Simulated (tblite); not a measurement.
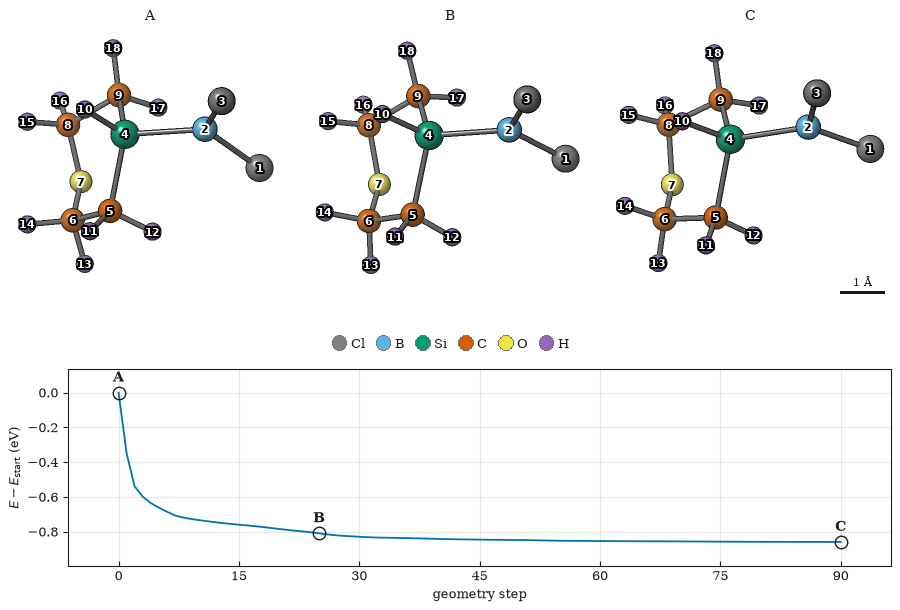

Frames of a relaxation of C₄H₉BCl₂OSi, marked on the history of the run. The picture is a ball-and-stick view, seen from a free direction.

Level of theory: tblite, GFN2-xTB geometry optimisation, gas phase. 

Q: What happens along the run?

A: Over 90 geometry steps the energy falls by 0.859 eV. Cl1 moves most after the best rigid fit: 0.65 Å. By element the largest moves are Cl 0.65 Å, H 0.63 Å, C 0.23 Å, B 0.22 Å, O 0.21 Å, Si 0.17 Å. Near-neighbour distances that change, for instance: B2–Cl3 1.848 → 1.717 Å, Si4–C5 1.845 → 1.911 Å, B2–Si4 1.945 → 1.986 Å, C6–O7 1.370 → 1.406 Å. Among the angles between lasting bonds that change: C5–Si4–H10 113.8° → 107.2°, B2–Si4–C5 107.5° → 113.9°, Si4–C9–C8 103.4° → 109.6°. Among other motions, torsion angles change about C5–C6 by about 25°. The run took 1.6 s on 1 thread of Arm Neoverse N1 (shared host). From step 0 to 25: Cl1 moves most (0.35 Å), energy −0.809 eV. From step 25 to 90: H11 moves most (0.35 Å), energy −0.050 eV.

| step | E − E(0), eV |
| --- | --- |
| 0 | 0.0000 |
| 1 | -0.3491 |
| 2 | -0.5393 |
| 3 | -0.5979 |
| 4 | -0.6347 |
| 5 | -0.6611 |
| 6 | -0.6842 |
| 7 | -0.7057 |
| 8 | -0.7180 |
| 9 | -0.7262 |
| 10 | -0.7330 |
| 14 | -0.7553 |
| 18 | -0.7731 |
| 23 | -0.7986 |
| 27 | -0.8202 |
| 31 | -0.8313 |
| 35 | -0.8358 |
| 39 | -0.8400 |
| 44 | -0.8446 |
| 48 | -0.8469 |
| 52 | -0.8492 |
| 56 | -0.8522 |
| 61 | -0.8539 |
| 65 | -0.8548 |
| 69 | -0.8555 |
| 73 | -0.8563 |
| 77 | -0.8574 |
| 82 | -0.8582 |
| 86 | -0.8585 |
| 90 | -0.8587 |
